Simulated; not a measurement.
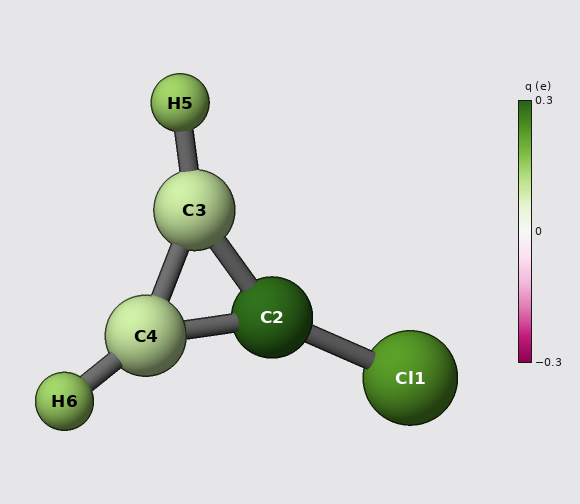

Atoms are coloured by their Mulliken charges. Charge +1, singlet. The geometry was computed by an optimisation with PBE-D4/def2-SVP. No frequency run is at hand to confirm it as a minimum. Level of theory: RKS PBE-D4/def2-SVP.

> Which atom carries the highest charge (most positive or least negative)?

C2 (0.29 e).

> And the lowest?

C3, C4 (0.10 e).

Give the Mulliken charges atom by atom.

```json
{"atom": "Cl1", "value (e)": "0.23"}
{"atom": "C2", "value (e)": "0.29"}
{"atom": "C3", "value (e)": "0.10"}
{"atom": "C4", "value (e)": "0.10"}
{"atom": "H5", "value (e)": "0.15"}
{"atom": "H6", "value (e)": "0.15"}
```

Mulliken values depend strongly on the basis set and can even reverse the polarity of a bond.

Timing: a run of the calculation behind this (6 atoms in its input) took 5.5 s (wall time) on 2 threads of Arm Neoverse V2. The host was shared, and the program was a development build.
